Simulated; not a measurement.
## Single-point calculation, with input and output: Co

Co (P6₃/mmc, 2 atoms in the cell), set up with DFT, LDA, all-electron datasets made for the crystal.

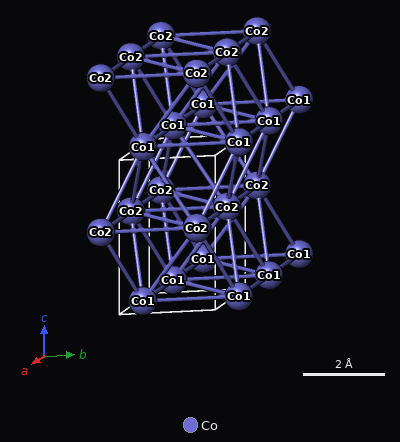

Figure 1. The structure as given in the input (ball-and-stick view of the cell of the calculation, repeated 3 × 2 × 2, seen slightly off an axis; atoms are numbered from 1 in the order of the input). An atom can appear more than once, as a periodic image. Near neighbours in the periodic cell (some may lie outside the picture): Co has 12 Co at 2.41 to 2.43 Å.

The input
```yaml
crystal:
  lattice:
    - [2.4281594355, 0.0, 0.0]
    - [-1.2140797177, 2.1028477556, 0.0]
    - [0.0, 0.0, 3.9183680118]
  atoms:
    - { symbol: Co, position: [0.3333333333, 0.6666666667, 0.25], spin: 1.7 }
    - { symbol: Co, position: [0.6666666667, 0.3333333333, 0.75], spin: 1.7 }
  symmetry: { detect: false }
magnetization:
  spin_polarized: true
kpoints:
  mp_grid: { grid: [18, 18, 10], shift: [0.5, 0.5, 0.5] }
scf:
  occupations: { method: fermi_dirac, width: 0.1 }
  mixing: { algorithm: anderson, beta: 0.5 }
hamiltonian:
  xc: lda
  pseudopotentials: { kind: all_electron, datasets: crystal }
output:
  forces: true
  stress: true
  eigenvalues: true
```

Run as:
```bash
dft run input.yaml --threads 1 --pin off --max-ram 3072MiB --backend cpu --events-out ev --progress --plain --runs-dir out
```

Output
```
hamiltonian.pseudopotentials.datasets: crystal makes datasets for this crystal and solves the spheres of its atoms anew in each pass: cutoff 340.0 eV, the density's 1360.0 eV; recipe 1e0bd68a32ae.33, for an error of 0.50 meV an atom under PBE, 1.0 meV for the cell; an energy difference from a run of another recipe may be off by several times the error for the cell, under r2SCAN by more, where some 0.1 meV an atom stays at smaller errors; Co in spheres of 1.201 Å, 17 of its electrons in bands
Engine: dft, aarch64-unknown-linux-gnu
Pseudopotentials: kind: all_electron
Pseudopotential: Co, paw, valence charge 17, recommended cutoff 340 eV (normal), crystal/all_electron/lda/scalar/gaussian/Co, Koelling and Harmon's equation, gaussian nucleus
Functional definition: SPW92
  exchange = slater_x
  correlation = pw_c
Error: memory limit exceeded: the `scf loop` phase needs 5.93 GiB against the run's memory maximum of 3.00 GiB; largest carriers: site augmentations 4.96 GiB, wavefunctions 0.32 GiB, unmodelled-tail allowance 0.28 GiB, ion tables 0.25 GiB, non-local projections 0.04 GiB; non-local projections is the array of inner products of the pseudopotential's projectors with the orbitals, which an SCF loop keeps beside the orbitals for the next solve to start from, for a minimisation of the free energy, a PAW set's density build and a projected closing non-local energy to read, projectors by bands for every k-point of every spin channel, and up to twice that for orbitals of two components: no plan sheds it and a spill directory takes the orbitals, not it: fewer bands or k-points take less; wavefunction blocks cannot be spilled: a run that solves its atoms' spheres anew in each pass reads every wavefunction block at once
with nothing else changed it takes a maximum of at least 5.93 GiB, with nothing to spare, and 6.52 GiB leaves up to a tenth: --max-ram 6.52GiB where that set the maximum, else more of the term that did, and with no share typed, where 6.52 GiB is over 0.88 of the host's memory or its container's limit, a share of 0.88 or more that holds the maximum too (--max-ram-frac F), where one does; The budget is ten elevenths of this run's memory maximum, which was set by `override`, `--max-ram`. Only more of that lifts it, as far as the next of its terms, where there is one: `probe`, the memory found free on the host or within its container's limit (plus what this process already holds); `hard-limit-fraction`, `--max-ram-frac`'s share of the host's memory or its container's limit, at most the whole. Or run on fewer --threads (every phase holds memory for each worker), or reduce the deck (k-points, bands, cutoff, basis.xc_grid; a resume cannot: its deck is fixed); --dry-run prints the memory plan (there is none under scf.eigensolver.kind: dense, nor of a phonons: deck that is refused for the q-mesh of its integrals; under relax.cell it leaves out what runs after the relaxation; the manual's page Python interface lists what else it leaves out, under The engine at run.memory_plan())
```

Outcome

```csv
quantity,value
outcome,refused by the program
space group (tolerance 0.01 Å),P6₃/mmc (194)
hardware,"1 thread of Arm Neoverse V2, 112 GiB of memory available, shared host"
```

Diagnosis

Settings chosen away from the usual ones: crystal.symmetry = {"detect": false}, scf.mixing.algorithm = "anderson", scf.mixing.beta = 0.5, kpoints.mp_grid.shift = [0.5, 0.5, 0.5]. The program refused the input: “memory limit exceeded: the `scf loop` phase needs 5.93 GiB against the run's memory maximum of 3.00 GiB; largest carriers: site augmentations 4.96 GiB, wavefunctions 0.32 GiB, unmodelled-tail allowance 0.28 GiB, ion tables 0.25 GiB, non-local projections 0.04 GiB …”

Cost: the run behind this (2 atoms in its input) lasted 0.58 s of wall time on one thread of Arm Neoverse V2. The machine was shared with other jobs. The program was a development build.
